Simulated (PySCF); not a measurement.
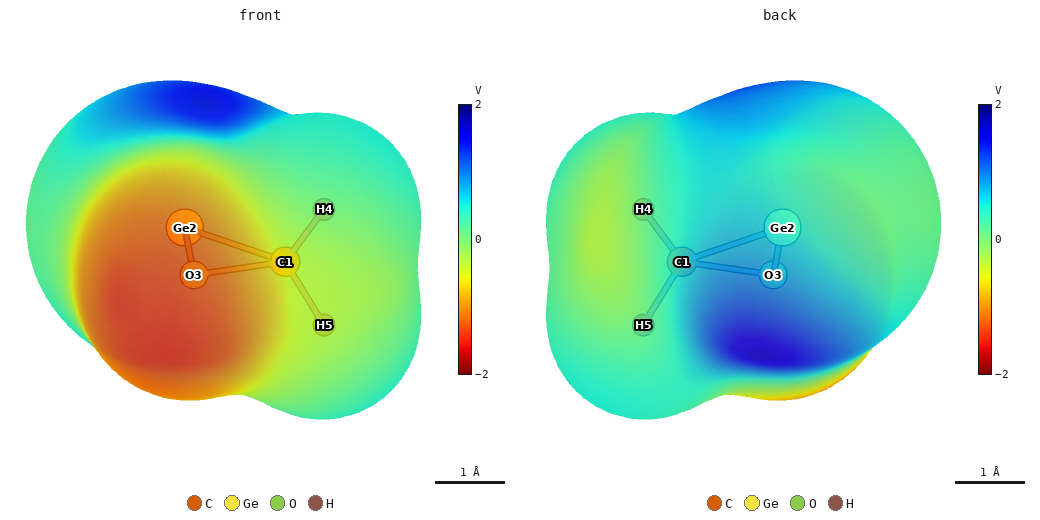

Figure 1: CH2GeO (SMILES [CH2]1[O][Ge]1). The molecular electrostatic potential painted on the density surface at 0.001 e/bohr³, seen from the front and from behind; the colour scale runs from red (negative) to blue (positive).

Geometry: PBE0-D4/def2-SVP.

Computed with Gaussian-basis quantum chemistry of an isolated molecule with PySCF, energy and nuclear gradient, functional PBE0 (PySCF 2.14.0).

```json
{"atom": "C", "x (Å)": "-1.0339", "y (Å)": "-1.4104", "z (Å)": "0.9000"}
{"atom": "Ge", "x (Å)": "0.9258", "y (Å)": "-1.2591", "z (Å)": "0.9478"}
{"atom": "O", "x (Å)": "-0.3212", "y (Å)": "-1.5912", "z (Å)": "-0.3226"}
{"atom": "H", "x (Å)": "-1.6737", "y (Å)": "-0.5154", "z (Å)": "0.9284"}
{"atom": "H", "x (Å)": "-1.5433", "y (Å)": "-2.3131", "z (Å)": "1.2697"}
```

Which sites attract a positive test charge, and which a negative one?

Answer. A positive charge is drawn to the negative regions and a negative charge to the positive ones. The most negative region (about −1.4 V) lies over O3, the most positive (about +1.6 V) over Ge2. O3 is a likely acceptor of a hydrogen bond.

How polar is the molecule by this calculation?

Answer. Its dipole moment is 1.91 D.

Run time: the PySCF run behind this (5 atoms in its input) took 28 s (wall time) on 2 threads of Intel Xeon at 2.5 GHz (Skylake/Cascade Lake). The host was shared with other jobs.
